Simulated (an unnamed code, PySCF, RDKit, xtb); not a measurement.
# Solving LiGeCBr, step by step, part 2 of 2

Task: start from the formula LiGeCBr, draw up candidate structures, narrow them down in stages, and characterise the one that lies lowest at 400 K.

xtb, the unnamed code and PySCF; isolated molecules. The steps go on from the part before.

**12. Density, orbitals and dipole (PBE0/def2-TZVPD)**

File input.yaml:

```yaml
crystal:
  periodic: [false, false, false]
  atoms:
    - {symbol: C, position_ang: [-2.518090, -1.467212, 0.303508]}
    - {symbol: Br, position_ang: [-4.336739, -1.064610, 0.517696]}
    - {symbol: Ge, position_ang: [-0.826359, -1.809972, 0.143071]}
    - {symbol: Li, position_ang: [-3.159796, -2.606602, -1.187337]}
basis:
  gaussian: {orbitals: def2-TZVPD}
hamiltonian: {xc: pbe0}
output: {forces: true, orbitals: {seedname: orbitals}}
```

The run is started by

```sh
$ dft run input.yaml --threads 1 --pin off --max-ram 2610MiB --events-out events.jsonl --progress --plain --runs-dir runs
```

Standard output, shortened:

```text
Warning: RAYON_NUM_THREADS=1 ignored (pool sized by the plan → 1); use --threads N
Functional definition: PBE0
  name "PBE0"
[...]
1237 factors; their error is unknown
[...]
mean field -127788.16697972 eV, -4696.1285185743 hartree, gradient 3.1e-5 eV, S^2 0.000000; 0 other end points of the search recorded, 0 dependent functions left out
[...]
reference -127788.16702269 eV, -4696.1285201532 hartree; 38, 38 occupied and 127, 127 virtual orbitals, 1237 factors
Total energy: -127788.16702269 eV, -4696.1285201532 hartree
Atom 0 at    -2.518090    -1.467212     0.303508 Å, force     0.060971    -0.005516     0.002575 eV/Å
Atom 1 at    -4.336739    -1.064610     0.517696 Å, force     0.038416    -0.020899    -0.019676 eV/Å
Atom 2 at    -0.826359    -1.809972     0.143071 Å, force    -0.105297     0.010185    -0.003643 eV/Å
Atom 3 at    -3.159796    -2.606602    -1.187337 Å, force     0.005911     0.016231     0.020744 eV/Å
Dipole moment:    -0.487928    -0.597363    -0.804777 e Å
```

It took 25 s on 1 thread of AMD EPYC (Zen 3), shared host; peak memory 0.46 GiB.

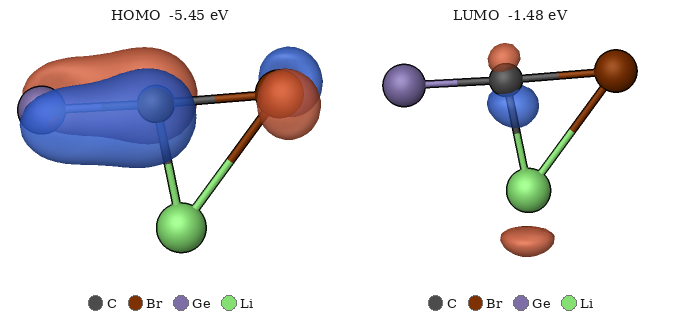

Frontier orbitals of this run, surfaces at ±0.2 Å^-3/2.

**13. Frequencies after a tight-binding relaxation (GFN2-xTB)**

File start.xyz:

```xyz
4
c255a
C     -2.518090    -1.467212     0.303508
Br    -4.336739    -1.064610     0.517696
Ge    -0.826359    -1.809972     0.143071
Li    -3.159796    -2.606602    -1.187337
```

The run is started by

```sh
$ xtb start.xyz --gfn 2 --ohess tight
```

Standard output, shortened:

```text
* xtb version 6.7.1
[...]
          :  # basis functions                  28          :
[...]
          :  # electrons                        16          :
[...]
          :  Hamiltonian                  GFN2-xTB          :
[...]
          :  net charge                          0          :
          :  unpaired electrons                  0          :
[...]
   *** convergence criteria satisfied after 17 iterations ***
[...]
   *** GEOMETRY OPTIMIZATION CONVERGED AFTER 11 ITERATIONS ***
[...]
   *** convergence criteria satisfied after 3 iterations ***
[...]
         ::                     SUMMARY                     ::
         :::::::::::::::::::::::::::::::::::::::::::::::::::::
         :: total energy              -8.349978162444 Eh    ::
         :: gradient norm              0.000157547837 Eh/a0 ::
         :: HOMO-LUMO gap              2.106528332098 eV    ::
         ::.................................................::
         :: SCC energy                -8.396338140045 Eh    ::
         :: -> isotropic ES            0.037925087132 Eh    ::
         :: -> anisotropic ES          0.000647148592 Eh    ::
         :: -> anisotropic XC         -0.000546223939 Eh    ::
         :: -> dispersion             -0.002922072914 Eh    ::
         :: repulsion energy           0.046359977602 Eh    ::
         :: add. restraining           0.000000000000 Eh    ::
         :: total charge               0.000000000000 e     ::
         :::::::::::::::::::::::::::::::::::::::::::::::::::::
[...]
         8        2.0000           -0.3050710              -8.3014 (HOMO)
         9                         -0.2276577              -6.1949 (LUMO)
[...]
     #   Z          covCN         q      C6AA      α(0)
     1   6 C        2.580    -0.269    35.411     9.729
     2  35 Br       1.617    -0.300   193.527    22.430
     3  32 Ge       1.190     0.075   283.763    35.946
     4   3 Li       1.746     0.495    34.280    17.708
[...]
molecular dipole:
                 x           y           z       tot (Debye)
 q only:        0.467      -1.273      -1.484
   full:        0.098      -1.329      -1.609       5.311
molecular quadrupole (traceless):
[...]
          | TOTAL ENERGY               -8.349978162369 Eh   |
          | TOTAL ENTHALPY             -8.338228073016 Eh   |
          | TOTAL FREE ENERGY          -8.376161231597 Eh   |
          | GRADIENT NORM               0.000156964119 Eh/α |
[...]
```

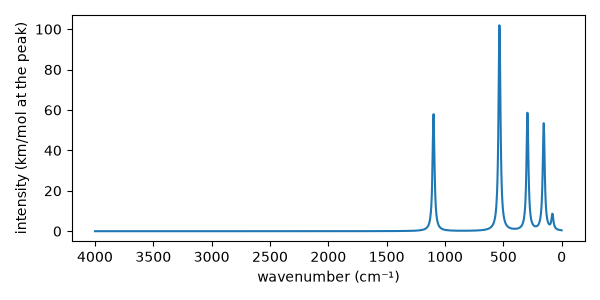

Harmonic infrared spectrum, unscaled, lines broadened by 10 cm⁻¹.

**14. Electronic excitations (TD-PBE0/def2-SVPD)**

An in-house driver calls PySCF's response routines at TD-PBE0/def2-SVPD; it has no typed input.

Standard output:

```text
coarse grid: 25016 points
cycle   1  E = -4695.4359341283  dE = -1.296e+00  |g| = 5.662e-01  |ddm| = 2.852e+00
cycle   2  E = -4694.9218278726  dE =  5.141e-01  |g| = 1.305e+00  |ddm| = 1.906e+00
cycle   3  E = -4695.4915439542  dE = -5.697e-01  |g| = 2.488e-01  |ddm| = 1.553e+00
cycle   4  E = -4695.5124337382  dE = -2.089e-02  |g| = 3.865e-02  |ddm| = 3.388e-01
cycle   5  E = -4695.5126883436  dE = -2.546e-04  |g| = 2.271e-02  |ddm| = 8.638e-02
cycle   6  E = -4695.5128094048  dE = -1.211e-04  |g| = 3.218e-03  |ddm| = 3.261e-02
cycle   7  E = -4695.5128114274  dE = -2.023e-06  |g| = 8.377e-04  |ddm| = 6.738e-03
final grid: 48168 points
cycle   8  E = -4695.5128058158  dE =  9.249e-08  |g| = 1.114e-03  |ddm| = 2.887e-03
cycle   9  E = -4695.5128049931  dE =  8.226e-07  |g| = 2.024e-03  |ddm| = 3.364e-03
cycle  10  E = -4695.5128059720  dE = -9.788e-07  |g| = 6.667e-04  |ddm| = 2.285e-03
cycle  11  E = -4695.5128060995  dE = -1.276e-07  |g| = 6.360e-05  |ddm| = 7.892e-04
cycle  12  E = -4695.5128061003  dE = -8.158e-10  |g| = 9.041e-06  |ddm| = 8.260e-05
converged SCF energy = -4695.5128061003

Static polarisability (au): isotropic 86.279, principal 62.051 69.170 127.617

Singlet excitations
state   eV       nm        f      main configurations
  1   2.7430    452.0   0.00408   H->L 0.89, H->L+1 0.09
  2   3.4137    363.2   0.01589   H-1->L 0.86, H->L+2 0.13
  3   3.5639    347.9   0.00516   H->L+1 0.86, H->L 0.10
  4   3.9986    310.1   0.00982   H-1->L+1 0.52, H->L+2 0.37, H-1->L 0.09
  5   4.0366    307.2   0.00000   H->L+3 0.90
  6   4.1927    295.7   0.00089   H-1->L+2 0.90
  7   4.5258    273.9   0.00372   H-1->L+3 0.76, H-1->L+1 0.12
  8   4.6991    263.8   0.01411   H->L+4 0.89

Triplet excitations (Tamm-Dancoff, eV): 2.4671 2.5685 2.9107
```

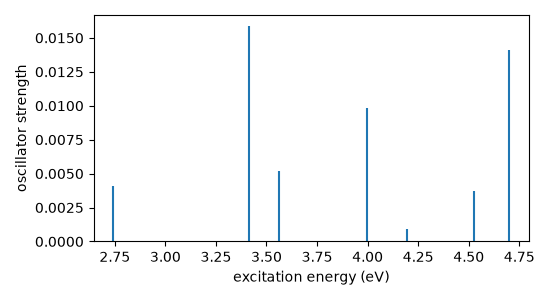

Vertical excitations as sticks.

The roots found:

```
excited state  energy (eV)  strength
            1        2.743    0.0041
            2        3.414    0.0159
            3        3.564    0.0052
            4        3.999    0.0098
            5        4.037    0.0000
            6        4.193    0.0009
            7        4.526    0.0037
            8        4.699    0.0141
```

**15. NMR shieldings (GIAO PBE0/pcSseg-1)**

An in-house driver calls PySCF's response routines at GIAO PBE0/pcSseg-1; it has no typed input.

Standard output:

```text
coarse grid: 25016 points
cycle   1  E = -4695.5001974713  dE = -1.487e+00  |g| = 1.153e+00  |ddm| = 2.459e+00
cycle   2  E = -4694.9368655118  dE =  5.633e-01  |g| = 1.574e+00  |ddm| = 1.735e+00
cycle   3  E = -4695.3821297319  dE = -4.453e-01  |g| = 8.576e-01  |ddm| = 2.021e+00
cycle   4  E = -4695.6082387221  dE = -2.261e-01  |g| = 9.188e-02  |ddm| = 8.046e-01
cycle   5  E = -4695.6096468408  dE = -1.408e-03  |g| = 2.957e-02  |ddm| = 1.300e-01
cycle   6  E = -4695.6098203993  dE = -1.736e-04  |g| = 6.827e-03  |ddm| = 3.200e-02
cycle   7  E = -4695.6098310559  dE = -1.066e-05  |g| = 2.221e-03  |ddm| = 9.454e-03
cycle   8  E = -4695.6098318810  dE = -8.251e-07  |g| = 6.194e-04  |ddm| = 2.346e-03
final grid: 48168 points
cycle   9  E = -4695.6098273049  dE =  4.079e-07  |g| = 1.338e-03  |ddm| = 2.080e-03
cycle  10  E = -4695.6098234926  dE =  3.812e-06  |g| = 3.773e-03  |ddm| = 4.805e-03
cycle  11  E = -4695.6098278222  dE = -4.330e-06  |g| = 2.953e-04  |ddm| = 3.520e-03
cycle  12  E = -4695.6098278414  dE = -1.920e-08  |g| = 3.048e-05  |ddm| = 2.782e-04
cycle  13  E = -4695.6098278416  dE = -2.356e-10  |g| = 4.288e-06  |ddm| = 3.785e-05
converged SCF energy = -4695.6098278416

GIAO shielding tensors (ppm)
atom      isotropic    diamagn.    paramagn.     s11        s22        s33       span
  0 C      101.635     259.027    -157.392     -5.274     26.756    283.422    288.696
  1 Br    1952.736    3121.985   -1169.248   1263.266   1419.139   3175.804   1912.538
  2 Ge    1499.784    2759.438   -1259.654    901.690    942.027   2655.634   1753.944
  3 Li      86.534      98.188     -11.654     77.577     81.805    100.220     22.643
```

Isotropic shieldings (absolute, not shifts; non-relativistic, which misses 10 ppm and more beside bromine and heavier atoms):

```
atoms  shielding (ppm)
   C1            101.6
  Br2           1952.7
  Ge3           1499.8
  Li4             86.5
```

**16. The cation at the same geometry (PBE0/def2-TZVPD)**

input.yaml, as its differences from that of step 12:

```diff
@@ -8,4 +8,9 @@
 basis:
-  gaussian: {orbitals: def2-TZVPD}
-hamiltonian: {xc: pbe0}
-output: {forces: true, orbitals: {seedname: orbitals}}
+  gaussian:
+    orbitals: def2-TZVPD
+magnetization:
+  spin_polarized: true
+  initial_magnetization: 1
+hamiltonian:
+  xc: pbe0
+total_charge: 1
```

The run is started by

```sh
$ dft run input.yaml --threads 1 --pin off --max-ram 2610MiB --events-out events.jsonl --progress --plain --runs-dir runs
```

Standard output:

```text
Warning: RAYON_NUM_THREADS=1 ignored (pool sized by the plan → 1); use --threads N
[... 2 set-up lines as earlier in the session ...]
  parameter a = 0.25
  parameter kappa = 0.804
  parameter beta = 0.06672455060314922
  exchange = (1 - a)*pbe_x(kappa = kappa, mu = beta*pi^2/3) + a*exact_x
  correlation = pbe_c(beta = beta)
1237 factors; their error is unknown
mean field evaluation 1: about -127752.0690 eV, gradient 7.0e1 eV
mean field evaluation 2: about -127650.3342 eV, gradient 1.2e2 eV
mean field evaluation 4: about -127774.7339 eV, gradient 2.9e1 eV
mean field evaluation 8: about -127780.3311 eV, gradient 4.2e-1 eV
mean field evaluation 16: about -127780.8825 eV, gradient 4.2e-3 eV
mean field evaluation 32: about -127778.4211 eV, gradient 1.3e1 eV
mean field -127780.88252734 eV, -4695.8608198868 hartree, gradient 1.5e-5 eV, S^2 0.756005; 3 other end points of the search recorded, 0 dependent functions left out
reference -127780.88255645 eV, -4695.8608209566 hartree; 38, 37 occupied and 127, 128 virtual orbitals, 1237 factors
Total energy: -127780.88255645 eV, -4695.8608209566 hartree
```

Wall time 2 min (1 thread of AMD EPYC (Zen 3), shared host); peak memory 0.64 GiB.

Difference from the parent: 7.28 eV.

**17. The anion at the same geometry (PBE0/def2-TZVPD)**

File input.yaml:

```yaml
crystal:
  periodic: [false, false, false]
  atoms:
    - symbol: C
      position_ang: [-2.518090, -1.467212, 0.303508]
    - symbol: Br
      position_ang: [-4.336739, -1.064610, 0.517696]
    - symbol: Ge
      position_ang: [-0.826359, -1.809972, 0.143071]
    - symbol: Li
      position_ang: [-3.159796, -2.606602, -1.187337]
basis:
  gaussian:
    orbitals: def2-TZVPD
total_charge: -1
magnetization:
  spin_polarized: true
  initial_magnetization: 1
hamiltonian:
  xc: pbe0
scf:
  lower_state_search: "off"
```

The run is started by

```sh
$ dft run input.yaml --threads 1 --pin off --max-ram 2610MiB --events-out events.jsonl --progress --plain --runs-dir runs
```

Standard output, shortened:

```text
Warning: RAYON_NUM_THREADS=1 ignored (pool sized by the plan → 1); use --threads N
[... 2 set-up lines as earlier in the session ...]
[...]
1237 factors; their error is unknown
[...]
mean field -127788.73577288 eV, -4696.1494213371 hartree, gradient 9.0e-6 eV, S^2 0.751062; 0 other end points of the search recorded, 0 dependent functions left out
reference -127788.73581561 eV, -4696.1494229075 hartree; 39, 38 occupied and 126, 127 virtual orbitals, 1237 factors
Total energy: -127788.73581561 eV, -4696.1494229075 hartree
Checks for a lower state left out: stability, starts, cluster_reference, orbital_swaps, neighbouring_geometries, increment
```

Wall time 29 s (1 thread of AMD EPYC (Zen 3), shared host); peak memory 0.49 GiB.

Parent less the species with the added electron: 0.57 eV.

**18. The triplet at the same geometry (PBE0/def2-TZVPD)**

File input.yaml:

```yaml
crystal:
  periodic: [false, false, false]
  atoms:
    - {symbol: C, position_ang: [-2.518090, -1.467212, 0.303508]}
    - {symbol: Br, position_ang: [-4.336739, -1.064610, 0.517696]}
    - {symbol: Ge, position_ang: [-0.826359, -1.809972, 0.143071]}
    - {symbol: Li, position_ang: [-3.159796, -2.606602, -1.187337]}
basis:
  gaussian:
    orbitals: def2-TZVPD
magnetization:
  spin_polarized: true
  initial_magnetization: 2
hamiltonian:
  xc: {name: PBE0}
```

The run is started by

```sh
$ dft run input.yaml --threads 1 --pin off --max-ram 2610MiB --events-out events.jsonl --progress --plain --runs-dir runs
```

Standard output, shortened:

```text
Warning: RAYON_NUM_THREADS=1 ignored (pool sized by the plan → 1); use --threads N
[... 7 set-up lines as earlier in the session ...]
1237 factors; their error is unknown
mean field evaluation 1: about -127773.6319 eV, gradient 4.8e1 eV
mean field evaluation 2: about -127730.8070 eV, gradient 8.1e1 eV
mean field evaluation 4: about -127784.2671 eV, gradient 1.2e1 eV
mean field evaluation 8: about -127785.2108 eV, gradient 2.7e-1 eV
mean field evaluation 16: about -127785.7616 eV, gradient 2.4e-3 eV
mean field evaluation 32: about -127785.7844 eV, gradient 2.9e-2 eV
mean field evaluation 64: about -127785.4827 eV, gradient 4.5e-1 eV
mean field -127785.78444132 eV, -4696.0409619028 hartree, gradient 4.9e-6 eV, S^2 2.009875; 8 other end points of the search recorded, 0 dependent functions left out
reference -127785.78448742 eV, -4696.0409635971 hartree; 39, 37 occupied and 126, 128 virtual orbitals, 1237 factors
Total energy: -127785.78448742 eV, -4696.0409635971 hartree
```

Wall time 4.3 min (1 thread of AMD EPYC (Zen 3), shared host); peak memory 0.78 GiB.

It lies 2.38 eV above the singlet.

**19. Stability of the closed-shell solution (PBE0/def2-SVP)**

File job.py:

```python
from pyscf import gto, dft

mol = gto.Mole()
mol.atom = '''
C   -2.518090  -1.467212   0.303508
Br  -4.336739  -1.064610   0.517696
Ge  -0.826359  -1.809972   0.143071
Li  -3.159796  -2.606602  -1.187337
'''
mol.max_memory = 1860
mol.charge = 0
mol.basis = 'def2-svp'
mol.spin = 0
mol.verbose = 3
mol.build()

mf = dft.RKS(mol)
mf.xc = 'pbe0'
mf = mf.density_fit(auxbasis='def2-universal-jkfit')
mf.max_cycle = 100
mf.grids.level = 3
mf.kernel()
if not mf.converged:
    mf = mf.newton().run(mf.mo_coeff, mf.mo_occ)

e_tot = mf.e_tot
print('Final energy', e_tot)
mo_i, mo_e, stable_i, stable_e = mf.stability(internal=True, external=True, return_status=True)
print('stable: internal', stable_i, 'external', stable_e)
```

The run is started by

```sh
$ OMP_NUM_THREADS=1 python job.py
```

Standard output:

```text
converged SCF energy = -4695.50566406055
Final energy -4695.505664060548
<class 'pyscf.df.df_jk.DFRKS'> wavefunction is stable in the internal stability analysis
<class 'pyscf.df.df_jk.DFRKS'> wavefunction is stable in the real -> complex stability analysis
<class 'pyscf.df.df_jk.DFRKS'> wavefunction is stable in the RHF/RKS -> UHF/UKS stability analysis
stable: internal True external True
```

**20. Results**

What follows sums up all 2 parts.

| quantity | value |
| --- | --- |
| lowest structure found | [Ge]1[Li]2[Br][C]12 ‡, singlet, Cs |
| next finalist | [Li]1[C]2[Ge][Br]12 ‡, singlet, 11.1 kcal/mol higher in G |
| share at equilibrium, among the finalists | 100.0 % |
| funnel | 17 starts, 5 minima at GFN2-xTB, 8 screening runs, 3 relaxed, 3 ranked |
| harmonic wavenumbers, lowest and highest (PBE0-D3(BJ)/def2-SVP) | 170 and 1138 cm⁻¹ |
| rotational constants, same geometry | 0.6374, 0.03401, 0.03229 cm⁻¹ |
| dipole moment (PBE0/def2-TZVPD) | 5.35 D |
| HOMO energy (PBE0/def2-TZVPD) | -5.45 eV |
| LUMO energy (PBE0/def2-TZVPD) | -1.48 eV |
| HOMO–LUMO gap (PBE0/def2-TZVPD) | 3.98 eV |
| lowest excitation (TD-PBE0/def2-SVPD) | 2.74 eV (f = 0.004) |
| strongest of the states computed, same level | 3.41 eV (f = 0.016) |
| lowest triplet excitation, same level, Tamm-Dancoff | 2.47 eV |
| vertical ionisation energy | 7.28 eV |
| vertical electron affinity | 0.57 eV |
| vertical triplet less singlet | +2.38 eV |

The lowest structure found is `[Ge]1[Li]2[Br][C]12` ‡. Among the finalists first place is clear (11.1 kcal/mol); structures outside the list aren't covered. Lowest found is not proven lowest: the search is finite, and each finalist counts with one conformer. Bonds to the alkali or alkaline-earth atom are largely ionic, and its place along soft bends is ill-defined.

‡ marks the bonded skeleton alone, with all bonds drawn single: no Lewis structure was assigned that passes a check against the bond lengths.
